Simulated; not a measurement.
**Molecular dynamics of CH₉BN₂ (part 1 of 3)**

The run: molecular dynamics of CH₉BN₂. Method and program: RKS PBE0/6-31G*.

It belongs to a series of runs on one base structure; here: dynamics from the highest image of the converged band. Figures and captions count atoms from 1; the log counts them from 0 in places.

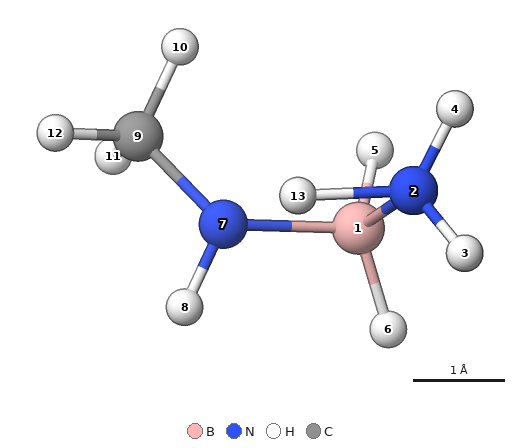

Fig. 1: The starting structure (ball-and-stick view, seen at a tilt; atoms are numbered from 1 in the order of the input).

**The input**
```yaml
crystal:
  periodic: [false, false, false]
  atoms:
    - { symbol: B, position_ang: [-0.035315, 0.395322, 0.370325] }
    - { symbol: "N", position_ang: [-0.253074, -0.334814, 1.784909] }
    - { symbol: H, position_ang: [-1.107892, -0.86964, 1.899459] }
    - { symbol: H, position_ang: [0.527863, -0.869157, 2.151666] }
    - { symbol: H, position_ang: [1.074097, 0.19299, -0.070492] }
    - { symbol: H, position_ang: [-0.951341, 0.178316, -0.390746] }
    - { symbol: "N", position_ang: [-0.145039, 1.842211, 1.043989] }
    - { symbol: H, position_ang: [-0.992924, 2.340859, 0.789854] }
    - { symbol: C, position_ang: [1.005787, 2.732696, 1.024209] }
    - { symbol: H, position_ang: [1.882804, 2.188001, 1.386701] }
    - { symbol: H, position_ang: [1.23423, 3.088854, 0.011433] }
    - { symbol: H, position_ang: [0.848242, 3.602438, 1.673092] }
    - { symbol: H, position_ang: [-0.292138, 0.932525, 2.0023] }
basis:
  gaussian: { orbitals: "6-31G*" }
hamiltonian:
  xc: pbe0
md:
  timestep: 0.5
  n_steps: 200
  ensemble: nve
  temperature: 100.0
  initial_velocities: maxwell_boltzmann
  seed: 7042
```

Hardware: 1 thread of Arm Neoverse V2, 24 GiB of memory available, shared host.

Launched with:
```bash
dft run input.yaml --threads 1 --pin off --max-ram 2048MiB --backend cpu --events-out ev --progress --plain --runs-dir out
```

**The program's output**
```
Engine: dft, aarch64-unknown-linux-gnu
Functional definition: PBE0
  parameter a = 0.25
  parameter kappa = 0.804
  parameter beta = 0.06672455060314922
  exchange = (1 - a)*pbe_x(kappa = kappa, mu = beta*pi^2/3) + a*exact_x
  correlation = pbe_c(beta = beta)
959 factors; integrals over basis functions are off by at most 6.8e-4 eV
mean field evaluation 1: about -4827.6804 eV, gradient 5.5e1 eV
mean field evaluation 2: about -4825.0220 eV, gradient 6.5e1 eV
mean field evaluation 4: about -4834.0173 eV, gradient 2.0e0 eV
mean field evaluation 8: about -4834.0433 eV, gradient 1.8e-1 eV
mean field -4834.04340187 eV, -177.6478183863 hartree, gradient 3.2e-5 eV, S^2 0.000000; 0 other end points of the search recorded, 0 dependent functions left out
the calculation of the forces begins
reference -4834.04342135 eV, -177.6478191022 hartree; 17, 17 occupied and 61, 61 virtual orbitals, 959 factors
md step     0: t =     0.00 fs  T =   100.0 K  F+E_penalty+E_count = -4834.04340187 eV  E_kin = 0.142186 eV  conserved = -4833.90121587 eV  (24 SCF iters)
these checks for a lower state are left out or cut short: starts, cluster_reference, orbital_swaps, neighbouring_geometries, increment
959 factors; integrals over basis functions are off by at most 6.7e-4 eV
mean field evaluation 16: about -4834.0188 eV, gradient 7.5e-1 eV
mean field -4834.03872848 eV, -177.6476466427 hartree, gradient 6.4e-5 eV, S^2 0.000000; 0 other end points of the search recorded, 0 dependent functions left out
the calculation of the forces begins
reference -4834.03874796 eV, -177.6476473585 hartree; 17, 17 occupied and 61, 61 virtual orbitals, 959 factors
md step     1: t =     0.50 fs  T =    96.8 K  F+E_penalty+E_count = -4834.03872848 eV  E_kin = 0.137617 eV  conserved = -4833.90111110 eV  (25 SCF iters)
[... from here on the SCF iterations and repeated set-up lines of each step are left out, up to the last step ...]
md step     2: t =     1.00 fs  T =    88.0 K  F+E_penalty+E_count = -4834.02604974 eV  E_kin = 0.125178 eV  conserved = -4833.90087167 eV  (25 SCF iters)
md step     3: t =     1.50 fs  T =    76.3 K  F+E_penalty+E_count = -4834.00906762 eV  E_kin = 0.108482 eV  conserved = -4833.90058557 eV  (25 SCF iters)
md step     4: t =     2.00 fs  T =    64.6 K  F+E_penalty+E_count = -4833.99225726 eV  E_kin = 0.091915 eV  conserved = -4833.90034198 eV  (23 SCF iters)
md step     5: t =     2.50 fs  T =    55.7 K  F+E_penalty+E_count = -4833.97945326 eV  E_kin = 0.079246 eV  conserved = -4833.90020697 eV  (22 SCF iters)
md step     6: t =     3.00 fs  T =    51.0 K  F+E_penalty+E_count = -4833.97279270 eV  E_kin = 0.072583 eV  conserved = -4833.90020967 eV  (22 SCF iters)
md step     7: t =     3.50 fs  T =    50.6 K  F+E_penalty+E_count = -4833.97224865 eV  E_kin = 0.071911 eV  conserved = -4833.90033726 eV  (22 SCF iters)
md step     8: t =     4.00 fs  T =    53.0 K  F+E_penalty+E_count = -4833.97583915 eV  E_kin = 0.075301 eV  conserved = -4833.90053780 eV  (25 SCF iters)
md step     9: t =     4.50 fs  T =    56.1 K  F+E_penalty+E_count = -4833.98046260 eV  E_kin = 0.079731 eV  conserved = -4833.90073195 eV  (25 SCF iters)
md step    10: t =     5.00 fs  T =    57.9 K  F+E_penalty+E_count = -4833.98315402 eV  E_kin = 0.082317 eV  conserved = -4833.90083692 eV  (25 SCF iters)
md step    11: t =     5.50 fs  T =    57.4 K  F+E_penalty+E_count = -4833.98237235 eV  E_kin = 0.081573 eV  conserved = -4833.90079923 eV  (25 SCF iters)
md step    12: t =     6.00 fs  T =    55.0 K  F+E_penalty+E_count = -4833.97880333 eV  E_kin = 0.078178 eV  conserved = -4833.90062497 eV  (25 SCF iters)
md step    13: t =     6.50 fs  T =    52.6 K  F+E_penalty+E_count = -4833.97523516 eV  E_kin = 0.074850 eV  conserved = -4833.90038561 eV  (25 SCF iters)
md step    14: t =     7.00 fs  T =    52.9 K  F+E_penalty+E_count = -4833.97544287 eV  E_kin = 0.075257 eV  conserved = -4833.90018634 eV  (25 SCF iters)
md step    15: t =     7.50 fs  T =    58.0 K  F+E_penalty+E_count = -4833.98256748 eV  E_kin = 0.082455 eV  conserved = -4833.90011239 eV  (25 SCF iters)
md step    16: t =     8.00 fs  T =    68.7 K  F+E_penalty+E_count = -4833.99781383 eV  E_kin = 0.097628 eV  conserved = -4833.90018543 eV  (25 SCF iters)
md step    17: t =     8.50 fs  T =    84.2 K  F+E_penalty+E_count = -4834.02011739 eV  E_kin = 0.119757 eV  conserved = -4833.90035999 eV  (24 SCF iters)
md step    18: t =     9.00 fs  T =   102.9 K  F+E_penalty+E_count = -4834.04683398 eV  E_kin = 0.146276 eV  conserved = -4833.90055785 eV  (25 SCF iters)
md step    19: t =     9.50 fs  T =   122.5 K  F+E_penalty+E_count = -4834.07494733 eV  E_kin = 0.174236 eV  conserved = -4833.90071111 eV  (25 SCF iters)
md step    20: t =    10.00 fs  T =   141.6 K  F+E_penalty+E_count = -4834.10214048 eV  E_kin = 0.201352 eV  conserved = -4833.90078810 eV  (24 SCF iters)
md step    21: t =    10.50 fs  T =   159.3 K  F+E_penalty+E_count = -4834.12731227 eV  E_kin = 0.226516 eV  conserved = -4833.90079638 eV  (24 SCF iters)
md step    22: t =    11.00 fs  T =   175.6 K  F+E_penalty+E_count = -4834.15047881 eV  E_kin = 0.249711 eV  conserved = -4833.90076816 eV  (25 SCF iters)
md step    23: t =    11.50 fs  T =   191.0 K  F+E_penalty+E_count = -4834.17227258 eV  E_kin = 0.271533 eV  conserved = -4833.90073998 eV  (25 SCF iters)
md step    24: t =    12.00 fs  T =   205.8 K  F+E_penalty+E_count = -4834.19335234 eV  E_kin = 0.292616 eV  conserved = -4833.90073657 eV  (25 SCF iters)
md step    25: t =    12.50 fs  T =   220.3 K  F+E_penalty+E_count = -4834.21398612 eV  E_kin = 0.313223 eV  conserved = -4833.90076350 eV  (25 SCF iters)
md step    26: t =    13.00 fs  T =   234.3 K  F+E_penalty+E_count = -4834.23393081 eV  E_kin = 0.333121 eV  conserved = -4833.90081011 eV  (25 SCF iters)
md step    27: t =    13.50 fs  T =   247.4 K  F+E_penalty+E_count = -4834.25258058 eV  E_kin = 0.351723 eV  conserved = -4833.90085771 eV  (25 SCF iters)
md step    28: t =    14.00 fs  T =   259.1 K  F+E_penalty+E_count = -4834.26926886 eV  E_kin = 0.368382 eV  conserved = -4833.90088712 eV  (25 SCF iters)
md step    29: t =    14.50 fs  T =   269.2 K  F+E_penalty+E_count = -4834.28359646 eV  E_kin = 0.382712 eV  conserved = -4833.90088476 eV  (24 SCF iters)
md step    30: t =    15.00 fs  T =   277.7 K  F+E_penalty+E_count = -4834.29566554 eV  E_kin = 0.394815 eV  conserved = -4833.90085032 eV  (25 SCF iters)
md step    31: t =    15.50 fs  T =   285.0 K  F+E_penalty+E_count = -4834.30608646 eV  E_kin = 0.405283 eV  conserved = -4833.90080372 eV  (25 SCF iters)
md step    32: t =    16.00 fs  T =   291.8 K  F+E_penalty+E_count = -4834.31566633 eV  E_kin = 0.414887 eV  conserved = -4833.90077886 eV  (25 SCF iters)
md step    33: t =    16.50 fs  T =   298.3 K  F+E_penalty+E_count = -4834.32489170 eV  E_kin = 0.424092 eV  conserved = -4833.90079941 eV  (25 SCF iters)
md step    34: t =    17.00 fs  T =   304.3 K  F+E_penalty+E_count = -4834.33357497 eV  E_kin = 0.432721 eV  conserved = -4833.90085366 eV  (24 SCF iters)
md step    35: t =    17.50 fs  T =   309.5 K  F+E_penalty+E_count = -4834.34102708 eV  E_kin = 0.440131 eV  conserved = -4833.90089653 eV  (24 SCF iters)
md step    36: t =    18.00 fs  T =   313.6 K  F+E_penalty+E_count = -4834.34672106 eV  E_kin = 0.445838 eV  conserved = -4833.90088299 eV  (24 SCF iters)
md step    37: t =    18.50 fs  T =   316.6 K  F+E_penalty+E_count = -4834.35095661 eV  E_kin = 0.450152 eV  conserved = -4833.90080450 eV  (24 SCF iters)
md step    38: t =    19.00 fs  T =   319.5 K  F+E_penalty+E_count = -4834.35498762 eV  E_kin = 0.454289 eV  conserved = -4833.90069826 eV  (24 SCF iters)
md step    39: t =    19.50 fs  T =   323.4 K  F+E_penalty+E_count = -4834.36047333 eV  E_kin = 0.459850 eV  conserved = -4833.90062296 eV  (24 SCF iters)
md step    40: t =    20.00 fs  T =   329.1 K  F+E_penalty+E_count = -4834.36859713 eV  E_kin = 0.467974 eV  conserved = -4833.90062353 eV  (25 SCF iters)
md step    41: t =    20.50 fs  T =   336.7 K  F+E_penalty+E_count = -4834.37938028 eV  E_kin = 0.478672 eV  conserved = -4833.90070784 eV  (25 SCF iters)
md step    42: t =    21.00 fs  T =   345.1 K  F+E_penalty+E_count = -4834.39155272 eV  E_kin = 0.490708 eV  conserved = -4833.90084500 eV  (24 SCF iters)
md step    43: t =    21.50 fs  T =   353.1 K  F+E_penalty+E_count = -4834.40301866 eV  E_kin = 0.502037 eV  conserved = -4833.90098145 eV  (24 SCF iters)
md step    44: t =    22.00 fs  T =   359.1 K  F+E_penalty+E_count = -4834.41167746 eV  E_kin = 0.510612 eV  conserved = -4833.90106505 eV  (24 SCF iters)
md step    45: t =    22.50 fs  T =   362.3 K  F+E_penalty+E_count = -4834.41622929 eV  E_kin = 0.515162 eV  conserved = -4833.90106735 eV  (24 SCF iters)
md step    46: t =    23.00 fs  T =   362.6 K  F+E_penalty+E_count = -4834.41662108 eV  E_kin = 0.515627 eV  conserved = -4833.90099443 eV  (24 SCF iters)
md step    47: t =    23.50 fs  T =   360.9 K  F+E_penalty+E_count = -4834.41396929 eV  E_kin = 0.513090 eV  conserved = -4833.90087902 eV  (24 SCF iters)
md step    48: t =    24.00 fs  T =   358.2 K  F+E_penalty+E_count = -4834.41007240 eV  E_kin = 0.509314 eV  conserved = -4833.90075833 eV  (24 SCF iters)
md step    49: t =    24.50 fs  T =   356.0 K  F+E_penalty+E_count = -4834.40682546 eV  E_kin = 0.506165 eV  conserved = -4833.90066029 eV  (24 SCF iters)
md step    50: t =    25.00 fs  T =   355.3 K  F+E_penalty+E_count = -4834.40576418 eV  E_kin = 0.505160 eV  conserved = -4833.90060465 eV  (24 SCF iters)
md step    51: t =    25.50 fs  T =   356.7 K  F+E_penalty+E_count = -4834.40772769 eV  E_kin = 0.507115 eV  conserved = -4833.90061235 eV  (24 SCF iters)
md step    52: t =    26.00 fs  T =   360.0 K  F+E_penalty+E_count = -4834.41253782 eV  E_kin = 0.511840 eV  conserved = -4833.90069758 eV  (24 SCF iters)
md step    53: t =    26.50 fs  T =   364.3 K  F+E_penalty+E_count = -4834.41882089 eV  E_kin = 0.517976 eV  conserved = -4833.90084469 eV  (24 SCF iters)
md step    54: t =    27.00 fs  T =   368.0 K  F+E_penalty+E_count = -4834.42428997 eV  E_kin = 0.523292 eV  conserved = -4833.90099835 eV  (24 SCF iters)
md step    55: t =    27.50 fs  T =   369.6 K  F+E_penalty+E_count = -4834.42660274 eV  E_kin = 0.525516 eV  conserved = -4833.90108668 eV  (24 SCF iters)
md step    56: t =    28.00 fs  T =   368.1 K  F+E_penalty+E_count = -4834.42444658 eV  E_kin = 0.523384 eV  conserved = -4833.90106223 eV  (24 SCF iters)
md step    57: t =    28.50 fs  T =   363.8 K  F+E_penalty+E_count = -4834.41825053 eV  E_kin = 0.517321 eV  conserved = -4833.90092908 eV  (25 SCF iters)
md step    58: t =    29.00 fs  T =   358.2 K  F+E_penalty+E_count = -4834.41011409 eV  E_kin = 0.509373 eV  conserved = -4833.90074154 eV  (25 SCF iters)
md step    59: t =    29.50 fs  T =   353.3 K  F+E_penalty+E_count = -4834.40297096 eV  E_kin = 0.502393 eV  conserved = -4833.90057749 eV  (24 SCF iters)
md step    60: t =    30.00 fs  T =   350.9 K  F+E_penalty+E_count = -4834.39937815 eV  E_kin = 0.498873 eV  conserved = -4833.90050558 eV  (24 SCF iters)
md step    61: t =    30.50 fs  T =   351.6 K  F+E_penalty+E_count = -4834.40045442 eV  E_kin = 0.499898 eV  conserved = -4833.90055624 eV  (25 SCF iters)
md step    62: t =    31.00 fs  T =   355.0 K  F+E_penalty+E_count = -4834.40540595 eV  E_kin = 0.504695 eV  conserved = -4833.90071116 eV  (24 SCF iters)
md step    63: t =    31.50 fs  T =   359.3 K  F+E_penalty+E_count = -4834.41180369 eV  E_kin = 0.510890 eV  conserved = -4833.90091399 eV  (24 SCF iters)
md step    64: t =    32.00 fs  T =   362.5 K  F+E_penalty+E_count = -4834.41645136 eV  E_kin = 0.515355 eV  conserved = -4833.90109602 eV  (24 SCF iters)
md step    65: t =    32.50 fs  T =   362.4 K  F+E_penalty+E_count = -4834.41646230 eV  E_kin = 0.515262 eV  conserved = -4833.90119988 eV  (24 SCF iters)
md step    66: t =    33.00 fs  T =   358.0 K  F+E_penalty+E_count = -4834.41017391 eV  E_kin = 0.508982 eV  conserved = -4833.90119180 eV  (24 SCF iters)
md step    67: t =    33.50 fs  T =   349.3 K  F+E_penalty+E_count = -4834.39769200 eV  E_kin = 0.496626 eV  conserved = -4833.90106615 eV  (24 SCF iters)
md step    68: t =    34.00 fs  T =   337.7 K  F+E_penalty+E_count = -4834.38097524 eV  E_kin = 0.480124 eV  conserved = -4833.90085143 eV  (25 SCF iters)
md step    69: t =    34.50 fs  T =   325.5 K  F+E_penalty+E_count = -4834.36336431 eV  E_kin = 0.462750 eV  conserved = -4833.90061424 eV  (25 SCF iters)
md step    70: t =    35.00 fs  T =   315.1 K  F+E_penalty+E_count = -4834.34853465 eV  E_kin = 0.448095 eV  conserved = -4833.90043946 eV  (24 SCF iters)
md step    71: t =    35.50 fs  T =   308.6 K  F+E_penalty+E_count = -4834.33919659 eV  E_kin = 0.438811 eV  conserved = -4833.90038542 eV  (25 SCF iters)
md step    72: t =    36.00 fs  T =   306.5 K  F+E_penalty+E_count = -4834.33620520 eV  E_kin = 0.435756 eV  conserved = -4833.90044921 eV  (25 SCF iters)
md step    73: t =    36.50 fs  T =   308.1 K  F+E_penalty+E_count = -4834.33858610 eV  E_kin = 0.438011 eV  conserved = -4833.90057537 eV  (25 SCF iters)
md step    74: t =    37.00 fs  T =   312.0 K  F+E_penalty+E_count = -4834.34435552 eV  E_kin = 0.443656 eV  conserved = -4833.90069952 eV  (25 SCF iters)
md step    75: t =    37.50 fs  T =   317.0 K  F+E_penalty+E_count = -4834.35150433 eV  E_kin = 0.450718 eV  conserved = -4833.90078585 eV  (26 SCF iters)
md step    76: t =    38.00 fs  T =   321.9 K  F+E_penalty+E_count = -4834.35858196 eV  E_kin = 0.457749 eV  conserved = -4833.90083280 eV  (25 SCF iters)
md step    77: t =    38.50 fs  T =   326.3 K  F+E_penalty+E_count = -4834.36476390 eV  E_kin = 0.463908 eV  conserved = -4833.90085584 eV  (25 SCF iters)
md step    78: t =    39.00 fs  T =   329.7 K  F+E_penalty+E_count = -4834.36963805 eV  E_kin = 0.468769 eV  conserved = -4833.90086932 eV  (25 SCF iters)
md step    79: t =    39.50 fs  T =   332.0 K  F+E_penalty+E_count = -4834.37298111 eV  E_kin = 0.472101 eV  conserved = -4833.90087962 eV  (24 SCF iters)
md step    80: t =    40.00 fs  T =   333.2 K  F+E_penalty+E_count = -4834.37463714 eV  E_kin = 0.473748 eV  conserved = -4833.90088947 eV  (24 SCF iters)
md step    81: t =    40.50 fs  T =   333.1 K  F+E_penalty+E_count = -4834.37445542 eV  E_kin = 0.473552 eV  conserved = -4833.90090329 eV  (24 SCF iters)
md step    82: t =    41.00 fs  T =   331.5 K  F+E_penalty+E_count = -4834.37221139 eV  E_kin = 0.471283 eV  conserved = -4833.90092821 eV  (25 SCF iters)
md step    83: t =    41.50 fs  T =   328.1 K  F+E_penalty+E_count = -4834.36750032 eV  E_kin = 0.466532 eV  conserved = -4833.90096863 eV  (25 SCF iters)
md step    84: t =    42.00 fs  T =   322.6 K  F+E_penalty+E_count = -4834.35969058 eV  E_kin = 0.458675 eV  conserved = -4833.90101592 eV  (25 SCF iters)
md step    85: t =    42.50 fs  T =   314.4 K  F+E_penalty+E_count = -4834.34806374 eV  E_kin = 0.447016 eV  conserved = -4833.90104772 eV  (25 SCF iters)
md step    86: t =    43.00 fs  T =   303.2 K  F+E_penalty+E_count = -4834.33215114 eV  E_kin = 0.431111 eV  conserved = -4833.90104035 eV  (25 SCF iters)
md step    87: t =    43.50 fs  T =   289.1 K  F+E_penalty+E_count = -4834.31207763 eV  E_kin = 0.411089 eV  conserved = -4833.90098874 eV  (25 SCF iters)
md step    88: t =    44.00 fs  T =   272.7 K  F+E_penalty+E_count = -4834.28862847 eV  E_kin = 0.387715 eV  conserved = -4833.90091331 eV  (25 SCF iters)
```

Timing: the PBE0/6-31G* dynamics run behind this (13 atoms in its input) took 10 min (wall time) on one thread of Arm Neoverse V2. The machine was shared, so the time is rough. The program was a development build.
